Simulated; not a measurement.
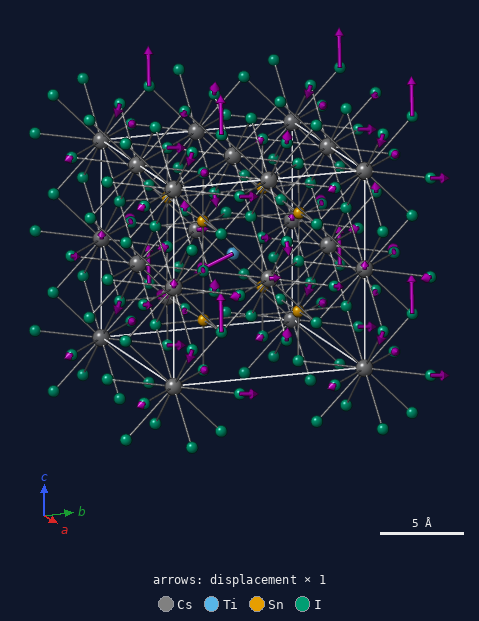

A relaxation of a defect cell of composition Cs$_{8}$TiSn$_{7}$I$_{24}$. The starting structure is drawn; purple arrows show the displacements, at their true length.

A ball-and-stick model of the cell of the calculation (origin shifted), seen slightly off an axis.

Method: DFT, PBEsol, PAW, plane waves.

Input
```yaml
crystal:
  lattice:
    - [12.314462, 0.000000, 0.000000]
    - [0.000000, 12.314462, 0.000000]
    - [0.000000, 0.000000, 12.314462]
  atoms:
    - { symbol: Cs, position: [0.000777, 0.999929, 0.999642] }
    - { symbol: Cs, position: [0.001001, 0.001208, 0.502585] }
    - { symbol: Cs, position: [0.002292, 0.498498, 0.999290] }
    - { symbol: Cs, position: [0.998101, 0.502035, 0.499698] }
    - { symbol: Cs, position: [0.499871, 0.999058, 0.998709] }
    - { symbol: Cs, position: [0.502947, 0.000848, 0.499170] }
    - { symbol: Cs, position: [0.499293, 0.500745, 0.998752] }
    - { symbol: Cs, position: [0.251309, 0.249015, 0.248412] }
    - { symbol: Ti, position: [0.500325, 0.500632, 0.502659], spin: 2 }
    - { symbol: Sn, position: [0.249998, 0.251997, 0.749458] }
    - { symbol: Sn, position: [0.249160, 0.749830, 0.250529] }
    - { symbol: Sn, position: [0.249298, 0.751347, 0.750337] }
    - { symbol: Sn, position: [0.749449, 0.251344, 0.251474] }
    - { symbol: Sn, position: [0.749007, 0.248159, 0.752582] }
    - { symbol: Sn, position: [0.746239, 0.749636, 0.248400] }
    - { symbol: Sn, position: [0.752827, 0.751726, 0.748173] }
    - { symbol: I, position: [0.251211, 0.252227, 0.000870] }
    - { symbol: I, position: [0.253038, 0.250230, 0.500132] }
    - { symbol: I, position: [0.251929, 0.750369, 0.999249] }
    - { symbol: I, position: [0.250474, 0.747812, 0.499693] }
    - { symbol: I, position: [0.750159, 0.250902, 0.998018] }
    - { symbol: I, position: [0.749954, 0.250740, 0.499438] }
    - { symbol: I, position: [0.746691, 0.749365, 0.997000] }
    - { symbol: I, position: [0.748496, 0.750578, 0.502612] }
    - { symbol: I, position: [0.001369, 0.250453, 0.252242] }
    - { symbol: I, position: [0.000543, 0.249233, 0.749715] }
    - { symbol: I, position: [0.999145, 0.748293, 0.252749] }
    - { symbol: I, position: [0.000961, 0.750262, 0.752439] }
    - { symbol: I, position: [0.500478, 0.248133, 0.247726] }
    - { symbol: I, position: [0.501878, 0.250455, 0.745247] }
    - { symbol: I, position: [0.496917, 0.748813, 0.247902] }
    - { symbol: I, position: [0.502535, 0.751299, 0.753306] }
    - { symbol: I, position: [0.249861, 0.002960, 0.246989] }
    - { symbol: I, position: [0.249186, 0.001995, 0.751935] }
    - { symbol: I, position: [0.248818, 0.498189, 0.249470] }
    - { symbol: I, position: [0.246767, 0.499261, 0.747615] }
    - { symbol: I, position: [0.750544, 0.999412, 0.251823] }
    - { symbol: I, position: [0.749848, 0.998822, 0.750121] }
    - { symbol: I, position: [0.752641, 0.500306, 0.250580] }
    - { symbol: I, position: [0.751312, 0.498726, 0.753107] }
  symmetry: { detect: false }
kpoints:
  mp_grid: { grid: [1, 1, 1], shift: [0.25, 0.25, 0.25] }
hamiltonian:
  xc: pbesol
magnetization:
  spin_polarized: true
scf:
  occupations: { method: fermi_dirac, width: 0.01 }
relax:
  f_tol: 0.03
  max_steps: 80
  escape_saddle: false
  adjacent_minimum: "off"
output:
  forces: true
  eigenvalues: true
  populations: true
```

Launched with:
```bash
dft run in.yaml --threads 8 --pin off --max-ram 118750MiB --runs-dir r --events-out ev --progress --plain --backend cuda --devices 0, --max-vram 170GiB
```

Q: Describe the change and its energy.

A: The largest move is that of Ti9, 2.73 Å along [−1 −2 −1]. Largest moves by element: Ti 2.73 Å, I 2.49 Å, Cs 1.50 Å, Sn 0.38 Å. The lattice vectors keep their values. Some distances before and after: Cs1–I25 4.381 → 6.817 Å, Cs3–I25 4.363 → 6.506 Å, Cs8–I21 6.899 → 4.908 Å, Cs2–I22 4.359 → 6.198 Å. New near contacts form, among them: Ti9–I18 (4.33 → 2.70 Å), Ti9–I22 (4.35 → 2.71 Å), Ti9–I29 (4.42 → 2.72 Å), Ti9–I35 (4.39 → 2.72 Å). Near contacts open, among them: Cs1–I25 (4.38 → 6.82 Å), Cs2–I22 (4.36 → 6.20 Å), Cs3–I25 (4.36 → 6.51 Å), Cs3–I35 (4.33 → 5.71 Å). Among the angles between lasting bonds that change: Cs8–I25–Sn13 178.9° → 94.2°, I17–Cs8–I25 90.9° → 144.9°, I33–Cs8–I35 179.1° → 126.5°. The energy falls by 6.577 eV per cell of the calculation in 29 geometry steps. Largest force component: 1.9 eV/Å at the start, 0.023 eV/Å at the end. The forces were under the threshold at step 21 (counted from 0), but the run went on from there. Cost: 64 s on 1 × NVIDIA GB200 with 8 threads of Arm Neoverse-V2, peak memory 2.8 GiB.
